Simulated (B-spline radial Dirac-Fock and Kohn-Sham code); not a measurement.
Astatine in charge state −1 (At⁻). The calculation used Thomson × f² and Klein–Nishina × S on Dirac–Fock densities, without anomalous dispersion (a B-spline radial code).

What should this plot look like? Coherent and incoherent photon scattering cross sections against photon energy, computed at the marked points and joined by straight lines.

Coherent scattering falls from 4690 b at 1.00 keV to 23.8 b at 200 keV. Incoherent scattering is largest at 100 keV among the points computed (35.7 b), and it overtakes the coherent part between 100 keV and 200 keV.

Here it is:

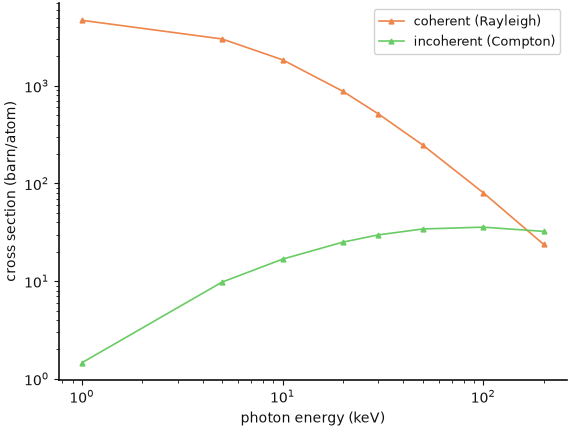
